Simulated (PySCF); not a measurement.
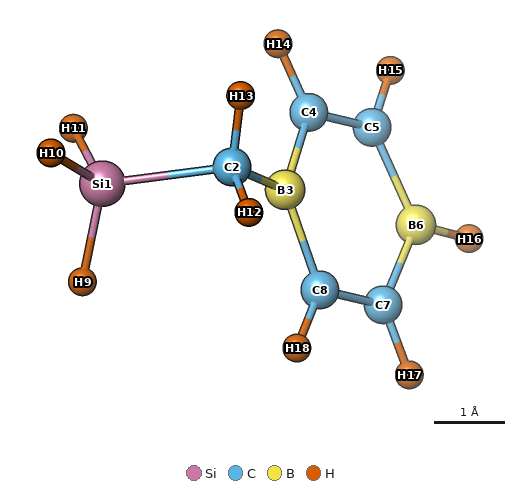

*The structure (ball-and-stick view, seen at a tilt; atoms are numbered from 1 in the order of the input).*

Bond lengths as drawn: B–C 1.55 to 1.56 Å, B–H 1.17 Å, C–C 1.35 Å, C–H 1.09 Å, C–Si 1.92 Å and H–Si 1.46 to 1.47 Å.

NMR shielding calculation of C5H10B2Si

C5H10B2Si, computed with GIAO revPBE/pcSseg-1 NMR shielding, non-relativistic, gas phase (PySCF 2.14.0).

The geometry comes from this level: GFN2-xTB. It belongs to a series of runs on one base structure; here: revPBE/pcSseg-1; grid level 1; damp 0.1. Figures and captions count atoms from 1; the log counts them from 0 in places.

## The program's output
```
damping 0.10 in the first 6 cycles
final grid: 67392 points
cycle   1  E = -535.4210273903  dE =  5.542e-01  |g| = 6.144e-01  |ddm| = 3.925e+00
cycle   2  E = -535.3795994428  dE =  4.143e-02  |g| = 7.278e-01  |ddm| = 1.420e+00
cycle   3  E = -535.2956352116  dE =  8.396e-02  |g| = 9.319e-01  |ddm| = 1.689e+00
cycle   4  E = -535.0630374522  dE =  2.326e-01  |g| = 1.239e+00  |ddm| = 2.372e+00
cycle   5  E = -534.4615827852  dE =  6.015e-01  |g| = 1.923e+00  |ddm| = 3.086e+00
cycle   6  E = -525.4814455795  dE =  8.980e+00  |g| = 4.666e+00  |ddm| = 2.045e+01
cycle   7  E = -464.5116822340  dE =  6.097e+01  |g| = 1.317e+01  |ddm| = 2.922e+01
cycle   8  E = -518.4397494294  dE = -5.393e+01  |g| = 6.404e+00  |ddm| = 1.790e+01
cycle   9  E = -520.9735920280  dE = -2.534e+00  |g| = 5.566e+00  |ddm| = 1.861e+01
cycle  10  E = -533.4452376437  dE = -1.247e+01  |g| = 1.789e+00  |ddm| = 1.452e+01
cycle  11  E = -529.3751671537  dE =  4.070e+00  |g| = 2.921e+00  |ddm| = 1.585e+01
cycle  12  E = -535.4411799483  dE = -6.066e+00  |g| = 5.540e-01  |ddm| = 1.569e+01
cycle  13  E = -535.4357220712  dE =  5.458e-03  |g| = 5.768e-01  |ddm| = 1.031e+00
cycle  14  E = -535.5295075279  dE = -9.379e-02  |g| = 8.050e-02  |ddm| = 5.509e-01
cycle  15  E = -535.5314700800  dE = -1.963e-03  |g| = 2.596e-02  |ddm| = 1.226e-01
cycle  16  E = -535.5316790167  dE = -2.089e-04  |g| = 1.051e-02  |ddm| = 3.703e-02
cycle  17  E = -535.5317112965  dE = -3.228e-05  |g| = 4.222e-03  |ddm| = 1.476e-02
cycle  18  E = -535.5317130138  dE = -1.717e-06  |g| = 3.312e-03  |ddm| = 5.994e-03
cycle  19  E = -535.5317160039  dE = -2.990e-06  |g| = 8.292e-04  |ddm| = 3.084e-03
cycle  20  E = -535.5317162074  dE = -2.035e-07  |g| = 2.189e-04  |ddm| = 1.117e-03
cycle  21  E = -535.5317162207  dE = -1.328e-08  |g| = 6.710e-05  |ddm| = 2.713e-04
cycle  22  E = -535.5317162218  dE = -1.117e-09  |g| = 2.611e-05  |ddm| = 8.870e-05
cycle  23  E = -535.5317162220  dE = -2.076e-10  |g| = 4.050e-06  |ddm| = 2.495e-05
converged SCF energy = -535.5317162220

GIAO shielding tensors (ppm)
atom      isotropic    diamagn.    paramagn.     s11        s22        s33       span
  0 Si     422.195     880.160    -457.965    394.085    409.786    462.714     68.629
  1 C      160.747     256.610     -95.863    132.049    167.220    182.971     50.921
  2 B       37.604     191.491    -153.887    -29.128     22.230    119.711    148.839
  3 C       16.977     257.627    -240.650   -103.854     -3.690    158.474    262.327
  4 C       24.915     253.731    -228.816    -91.646      0.485    165.905    257.550
  5 B       40.102     192.367    -152.265     -8.090      7.336    121.060    129.150
  6 C       24.821     253.779    -228.958    -91.712      0.185    165.990    257.702
  7 C       17.533     257.575    -240.042   -103.386     -3.435    159.419    262.805
  8 H       27.844      29.257      -1.413     24.350     26.287     32.895      8.545
  9 H       27.403      27.808      -0.405     24.533     25.171     32.507      7.974
 10 H       27.905      29.298      -1.392     24.503     26.478     32.735      8.233
 11 H       30.192      31.968      -1.776     27.464     27.853     35.259      7.796
 12 H       30.239      32.103      -1.863     27.319     28.017     35.382      8.063
 13 H       24.222      33.140      -8.918     18.224     25.638     28.804     10.580
 14 H       24.169      30.330      -6.161     20.037     24.969     27.501      7.463
 15 H       25.532      29.616      -4.083     21.638     27.201     27.759      6.121
 16 H       24.173      30.346      -6.173     20.051     24.963     27.505      7.454
 17 H       24.209      33.156      -8.947     18.261     25.541     28.825     10.564
```

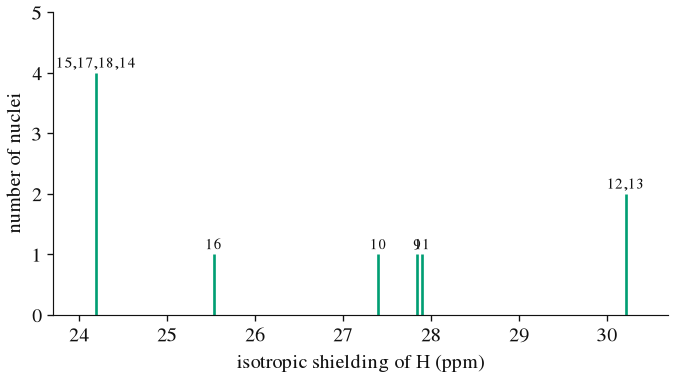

*Isotropic shieldings of the hydrogen nuclei in this fixed geometry, labelled by atom number; shielding grows to the right, so chemical shift grows to the left.*

The least shielded is H15 (24.2 ppm), the most shielded H13 (30.2 ppm).

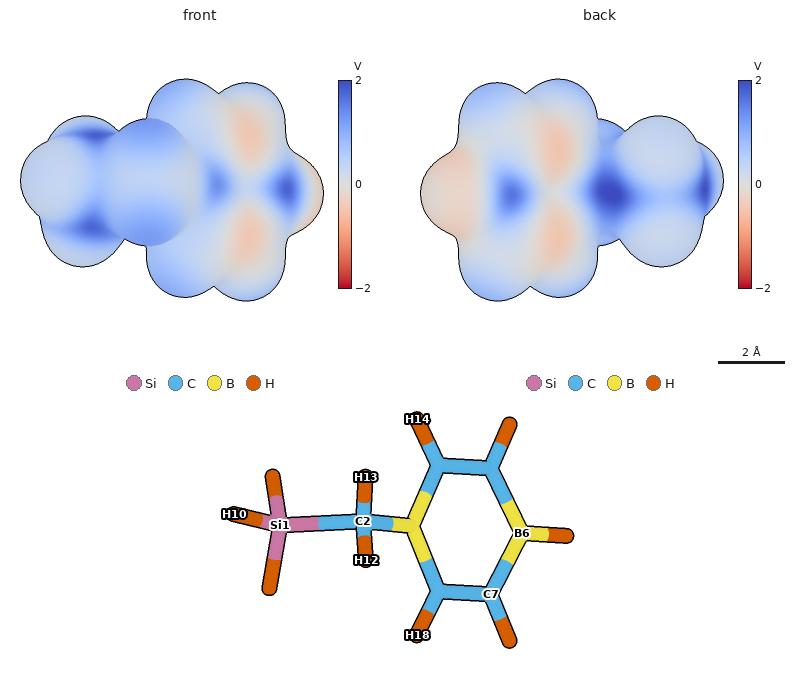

*The electrostatic potential painted on the density surface at 0.004 e/bohr³, seen at a tilt and from behind; the colour scale runs from red (negative) to blue (positive). The bare structure is drawn below in the same view.*

Its dipole moment is 1.36 D.

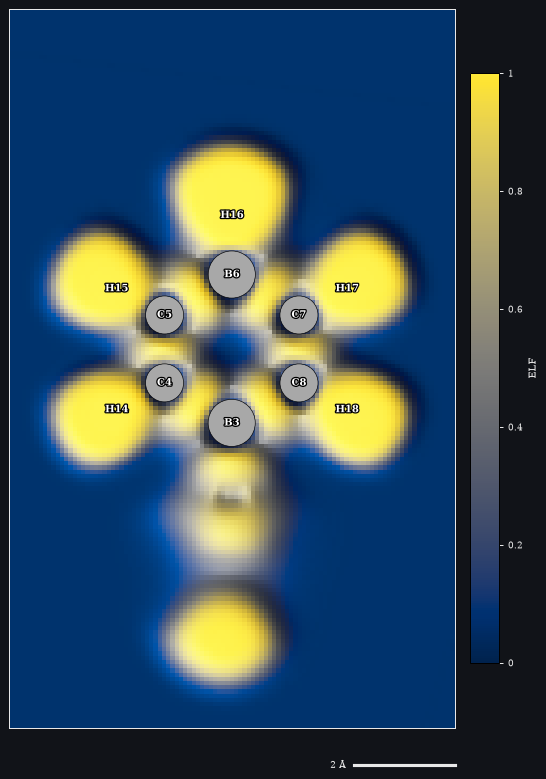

*ELF on the plane of atoms B6, C7 and C8. Grey discs, where drawn, cover atomic cores.*

Atoms in the plane: B, C and H. C–C (1.35 Å): the ELF peaks at about 0.95 between the atoms; a multiple bond by its length, whose ELF region spreads away from the axis. C–B (1.56 Å): the ELF peaks at about 1 between the atoms, which marks a covalent bond. B–H (1.17 Å): the ELF climbs to about 1 towards the hydrogen (a covalent bond by its length).

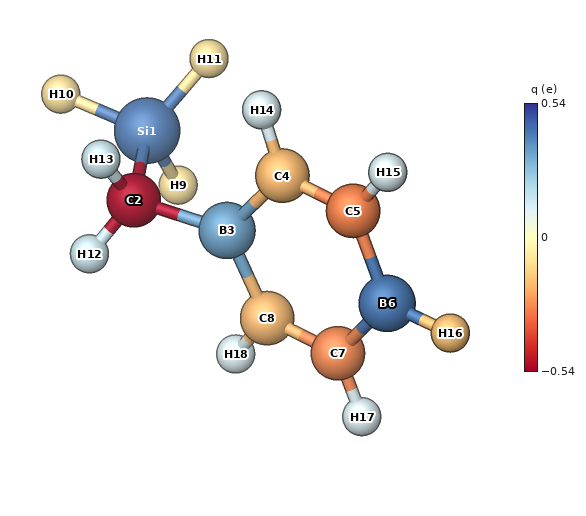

*ESP-fitted charges, as the colour of each atom (ball-and-stick view, seen at a tilt; atoms are numbered from 1 in the order of the input).*

By element: Si +0.43, C −0.52 to −0.18, B +0.35 to +0.42 and H −0.17 to +0.14 e.

This output came from the following input.

## Input file
```
{"job": {"kind": "nmr", "xc": "revPBE", "basis": "pcSseg-1", "pop": true, "scf": {"damp": 0.1}, "grid": 1}, "charge": 0, "multiplicity": 1}
Si    -2.763304    -0.021753    -0.516967
C     -1.478243    -0.782783     0.686329
B     -0.084035    -0.235293     0.273727
C      0.493227     1.058604     0.921457
C      1.799383     1.359937     0.800518
B      2.738174     0.512007    -0.101551
C      2.116251    -0.680798    -0.878992
C      0.810291    -0.984307    -0.758838
H     -2.550060    -0.530328    -1.874017
H     -4.096943    -0.418804    -0.050088
H     -2.672179     1.440201    -0.523508
H     -1.576947    -1.865378     0.602891
H     -1.783028    -0.498656     1.693781
H     -0.141556     1.692745     1.537129
H      2.183271     2.234697     1.320569
H      3.867906     0.797876    -0.237201
H      2.727236    -1.265983    -1.562634
H      0.401798    -1.805667    -1.344263
```

The first line tells a small driver script what to run in PySCF; the rest is the geometry in Å.

Command:
```bash
OMP_NUM_THREADS=1 python <driver script> task.json out
```

## Summary

| quantity | value |
| --- | --- |
| outcome | converged |
| total energy | −535.531716 hartree |
| HOMO | −6.39 eV |
| LUMO | −4.00 eV |
| dipole moment | 1.36 D |
| isotropic shielding, Si | 422.2 ppm |
| isotropic shielding, C | 17.0 to 160.7 ppm |
| isotropic shielding, B | 37.6 to 40.1 ppm |
| isotropic shielding, H | 24.2 to 30.2 ppm |
| hardware | 1 CPU thread, shared host |
| wall time | 63 s |
| peak memory | 0.78 GiB |

## Remarks

Settings chosen away from the usual ones: revPBE/pcSseg-1; grid level 1; damp 0.1.

Hardware: one thread of Intel Xeon at 2.6 GHz. The machine was shared with other jobs.
